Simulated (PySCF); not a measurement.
# One shape, several levels: CH2BBrO3 (SMILES OB1OC(Br)O1)

Wanted: a comparison of 6 runs (HF/STO-3G, B3LYP/6-31G*, CAM-B3LYP/pcseg-1, M06-2X/def2-SVP, PBE/6-31G**, PBE0/def2-SVP) of CH2BBrO3. Input form: a Python script.

The calculation is run with PySCF 2.14.0.

### 1 The system as given

CH2BBrO3: 8 atoms, total charge 0, spin state singlet. SMILES: `OB1OC(Br)O1`. The shape is that of a PBE0-D4/def2-TZVP optimisation.

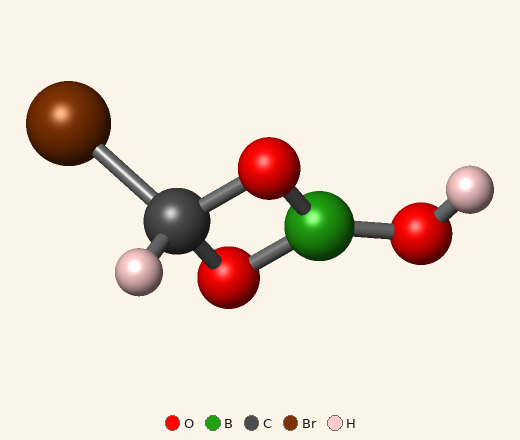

Viewed from a chosen angle; oxygen red, boron green, carbon dark grey, bromine brown, hydrogen pink.

### 2 Energy and gradient at HF/STO-3G (run 1)

File start.xyz:

```xyz
8
CH2BBrO3
O     -0.781600    -1.874300    -0.581600
B     -0.248900    -0.692000    -0.271000
O      1.028200    -0.197400    -0.517900
C      0.528400     0.961400     0.098200
Br     1.488100     1.441100     1.709200
O     -0.756700     0.447700     0.356700
H     -1.694300    -1.982700    -0.303500
H      0.528800     1.839000    -0.545700
```

File input.py:

```python
import pyscf.grad
from pyscf import gto

mol = gto.Mole()
mol.atom = 'start.xyz'
mol.charge = 0
mol.max_memory = 1860
mol.basis = 'sto-3g'
mol.verbose = 4
mol.build()

myscf = mol.RHF()
myscf.conv_tol = 1e-10
myscf.kernel()
if not myscf.converged:
    myscf = myscf.newton().run(myscf.mo_coeff, myscf.mo_occ)

e_tot = myscf.e_tot
print(f'total energy: {e_tot:.8f} hartree')
grad = myscf.Gradients().kernel()
myscf.analyze()
```

On the command line:

```console
OMP_NUM_THREADS=1 python input.py
```

Standard output:

```text
PySCF version 2.14.0

[... 76 lines left out ...]
Total Energy =                       -2829.274102999964725
[... 4 lines left out ...]
DFT Exchange-Correlation Energy =     -125.595902521997232
[... 6 lines left out ...]
MO #5   energy= -57.7451535874656  occ= 2
[... 4 lines left out ...]
MO #10  energy= -9.14417655496459  occ= 2
[... 4 lines left out ...]
MO #15  energy= -2.25272282632945  occ= 2
[... 4 lines left out ...]
MO #20  energy= -1.44359289252086  occ= 2
[... 4 lines left out ...]
MO #25  energy= -0.700249943080426 occ= 2
[... 4 lines left out ...]
MO #30  energy= -0.485079308928814 occ= 2
[... 4 lines left out ...]
MO #35  energy= -0.320416317456594 occ= 2
[... 4 lines left out ...]
MO #40  energy= 0.547230874237664  occ= 0
[... 4 lines left out ...]
MO #45  energy= 0.98271113253057   occ= 0
[... 17 lines left out ...]
pop of  3 C 1s            1.99985
pop of  3 C 2s            1.10742
pop of  3 C 2px           0.85248
pop of  3 C 2py           0.94226
pop of  3 C 2pz           0.94301
pop of  4 Br 1s           2.00000
pop of  4 Br 2s           1.99998
pop of  4 Br 3s           1.99892
pop of  4 Br 4s           1.93817
pop of  4 Br 2px          2.00000
pop of  4 Br 2py          2.00000
pop of  4 Br 2pz          2.00000
pop of  4 Br 3px          1.99981
pop of  4 Br 3py          1.99994
pop of  4 Br 3pz          1.99950
pop of  4 Br 4px          1.77444
pop of  4 Br 4py          1.93555
pop of  4 Br 4pz          1.40492
pop of  4 Br 3dxy         1.99996
pop of  4 Br 3dyz         1.99988
pop of  4 Br 3dz^2        1.99976
pop of  4 Br 3dxz         1.99962
pop of  4 Br 3dx2-y2      1.99997
pop of  5 O 1s            1.99989
pop of  5 O 2s            1.70140
pop of  5 O 2px           1.39238
pop of  5 O 2py           1.38295
pop of  5 O 2pz           1.74028
pop of  6 H 1s            0.81755
pop of  7 H 1s            0.95243
 ** Mulliken atomic charges  **
charge of    0O =     -0.19167
charge of    1B =      0.27690
charge of    2O =     -0.20291
charge of    3C =      0.15498
charge of    4Br =     -0.05041
charge of    5O =     -0.21691
charge of    6H =      0.18245
charge of    7H =      0.04757
Dipole moment(X, Y, Z, Debye): -2.20067, -0.36954, -0.85125
```

Run time: 6.3 s. Hardware: 1 thread of Intel Xeon at 2.70GHz, shared host; peak memory 0.12 GiB.

### 3 Energy and gradient at B3LYP/6-31G(d) (spherical functions) (run 2)

File run.py:

```python
from pyscf import gto, dft

molecule = gto.Mole()
molecule.atom = '''
O     -1.477010    -3.541914    -1.099065
B     -0.470353    -1.307690    -0.512116
O      1.943016    -0.373032    -0.978689
C      0.998531     1.816783     0.185571
Br     2.812101     2.723284     3.229920
O     -1.429956     0.846030     0.674065
H     -3.201763    -3.746760    -0.573532
H      0.999287     3.475206    -1.031224
'''
molecule.basis = '6-31g*'
molecule.spin = 0
molecule.unit = 'bohr'
molecule.max_memory = 1860
molecule.verbose = 3
molecule.build()

mf = dft.RKS(molecule, xc='b3lyp')
mf.grids.level = 5
mf.conv_tol = 1e-10
mf.kernel()
if not mf.converged:
    mf = mf.newton().run(mf.mo_coeff, mf.mo_occ)

energy = mf.e_tot
print(f'total energy: {energy:.8f} hartree')
grad = mf.nuc_grad_method().kernel()
mf.analyze()
```

On the command line:

```console
OMP_NUM_THREADS=1 python run.py
```

Standard output:

```text
converged SCF energy = -2863.80803425682
[... 16 lines left out ...]
MO #7   energy= -19.1844457917473  occ= 2
[... 8 lines left out ...]
MO #16  energy= -2.63180739165225  occ= 2
[... 8 lines left out ...]
MO #25  energy= -0.595537187594726 occ= 2
[... 8 lines left out ...]
MO #34  energy= -0.325268810870283 occ= 2
[... 8 lines left out ...]
MO #43  energy= 0.193715840347457  occ= 0
[... 8 lines left out ...]
MO #52  energy= 0.497257957847136  occ= 0
[... 8 lines left out ...]
MO #61  energy= 0.776202720782264  occ= 0
[... 8 lines left out ...]
MO #70  energy= 1.1261817559178    occ= 0
[... 8 lines left out ...]
MO #79  energy= 1.57468864456935   occ= 0
[... 8 lines left out ...]
MO #88  energy= 2.0658839797628    occ= 0
[... 8 lines left out ...]
MO #97  energy= 2.72962559045776   occ= 0
[... 8 lines left out ...]
MO #106 energy= 4.9644639310169    occ= 0
[... 9 lines left out ...]
Dipole moment(X, Y, Z, Debye): -2.29984, -0.28228, -0.76850
```

It took 76 s on 1 thread of Intel Xeon at 2.70GHz, shared host; peak memory 1.1 GiB.

Runs 3 to 5 aren't shown in full; the table further down has their settings and results.

### 4 Energy and gradient at PBE0/def2-SVP (run 6)

File input.py:

```python
import pyscf.grad
from pyscf import gto, dft

system = gto.M(
    atom='''
O   -0.781600  -1.874300  -0.581600
B   -0.248900  -0.692000  -0.271000
O    1.028200  -0.197400  -0.517900
C    0.528400   0.961400   0.098200
Br   1.488100   1.441100   1.709200
O   -0.756700   0.447700   0.356700
H   -1.694300  -1.982700  -0.303500
H    0.528800   1.839000  -0.545700
''',
    basis='def2-svp',
    max_memory=1860,
    verbose=3,
)

myscf = dft.RKS(system, xc='pbe0')
myscf.grids.level = 5
myscf.conv_tol = 1e-10
myscf.kernel()
if not myscf.converged:
    myscf = myscf.newton().run(myscf.mo_coeff, myscf.mo_occ)

energy = myscf.e_tot
print(f'total energy: {energy:.8f} hartree')
grad = myscf.Gradients().kernel()
myscf.analyze()
```

On the command line:

```console
OMP_NUM_THREADS=1 python input.py
```

Standard output:

```text
converged SCF energy = -2862.96478461789
[... 11 lines left out ...]
MO #2   energy= -62.6287922916853  occ= 2
[... 9 lines left out ...]
MO #12  energy= -6.58989983950471  occ= 2
[... 9 lines left out ...]
MO #22  energy= -1.01906309253636  occ= 2
[... 9 lines left out ...]
MO #32  energy= -0.373366528495901 occ= 2
[... 9 lines left out ...]
MO #42  energy= 0.133062251874361  occ= 0
[... 9 lines left out ...]
MO #52  energy= 0.519613240118865  occ= 0
[... 9 lines left out ...]
MO #62  energy= 0.706812409455459  occ= 0
[... 9 lines left out ...]
MO #72  energy= 1.15593575104992   occ= 0
[... 9 lines left out ...]
MO #82  energy= 1.57653787564827   occ= 0
[... 9 lines left out ...]
MO #92  energy= 2.65222083309613   occ= 0
[... 9 lines left out ...]
MO #102 energy= 3.2073197829623    occ= 0
[... 9 lines left out ...]
MO #112 energy= 3.8249758265961    occ= 0
[... 9 lines left out ...]
Dipole moment(X, Y, Z, Debye): -2.18248, -0.17318, -0.63395
```

Wall time 63 s (1 thread of Intel Xeon at 2.70GHz, shared host); peak memory 1.1 GiB.

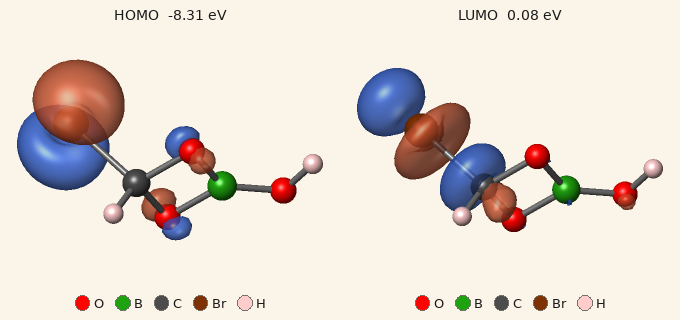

Frontier orbitals of this run, surfaces at ±0.2 Å^-3/2.

### 5 The series

```
run                               level  integration grid   energy (Eh)  dipole moment (D)  HOMO energy (eV)  LUMO energy (eV)  wall time
  1                           HF/STO-3G                 –  -2829.274103               2.39             -8.71              8.81      6.3 s
  2  B3LYP/6-31G* (spherical functions)                 5  -2863.808034               2.44             -7.99             -0.33       76 s
  3                   CAM-B3LYP/pcseg-1                 5  -2863.777125               2.24             -9.78              1.05    1.8 min
  4                     M06-2X/def2-SVP                 5  -2863.512522               2.31             -9.58              1.00       77 s
  5   PBE/6-31G** (spherical functions)                 5  -2863.087350               2.46             -6.88             -1.07       65 s
  6                       PBE0/def2-SVP                 5  -2862.964785               2.28             -8.31              0.08       63 s
```

### 6 Outcome

| quantity | value |
| --- | --- |
| run 6: total energy | -2862.96478 Eh |
| run 6: dipole moment | 2.28 D |
| run 6: HOMO energy | -8.31 eV |
| run 6: LUMO energy | 0.08 eV |
| run 6: HOMO–LUMO gap | 8.39 eV |
| run 6: largest force on an atom | 0.552 eV/Å |

**Reading.** The dipole moment (its size) runs from 2.24 D (CAM-B3LYP/pcseg-1) to 2.46 D (PBE/6-31G**). The two ends differ in method and basis. The HOMO–LUMO gap runs from 5.81 eV (PBE/6-31G**) to 17.52 eV (HF/STO-3G). Totals of different functionals can't be ranked against each other. In run 1 the basis is minimal, so the values are rough. All runs together took 6.6 min, the longest 1.8 min.
